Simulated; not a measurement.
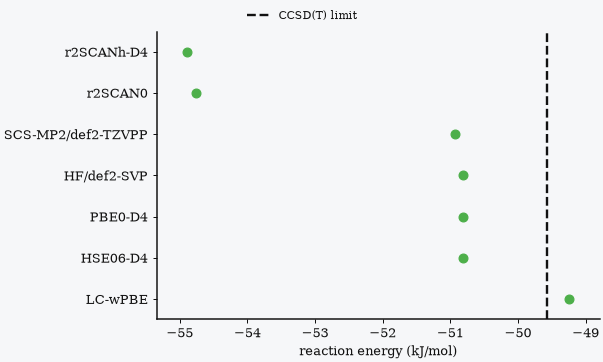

Electronic reaction energy of CH₇GaGe ([GaH2][CH2][GeH3]) + SiH₃S₂Cl (SS[SiH2]Cl) → GeSiH₅SCl (Cl[SiH2][S][GeH3]) + CH₅GaS (S[CH2][GaH2]) (SMILES in brackets) at several levels (functionals in def2-TZVPP unless a basis is named), isolated molecules at PBE0-D4 triple-zeta geometries, minima by their frequencies, no zero-point or thermal terms. The line is frozen-core CCSD(T) at the basis limit (MP2 extrapolated from triple and quadruple zeta, plus CCSD(T) less MP2 in a smaller set). No dispersion term is added to r2SCAN0 and LC-wPBE. The distance of SCS-MP2/def2-TZVPP and HF/def2-SVP to the limit includes basis error.

### What do zero-point energy and temperature add?

Zero-point change 3.3 kJ/mol; at 298.15 K and 1 bar the CCSD(T) limit plus thermal terms gives an enthalpy of reaction of −46.9 and a free energy of −46.2 kJ/mol (harmonic PBE0-D4 modes, ideal gas).

### Which level comes closest to the line (CCSD(T) limit), and which misses most?

Closest LC-wPBE (−49.2 kJ/mol), against −49.6 kJ/mol; farthest r2SCANh-D4 (−54.9 kJ/mol).

Caveats: no scalar relativity up to krypton; outer-core shells are correlated without core-valence functions, which makes the correlated values less sure; one conformer of each flexible molecule.
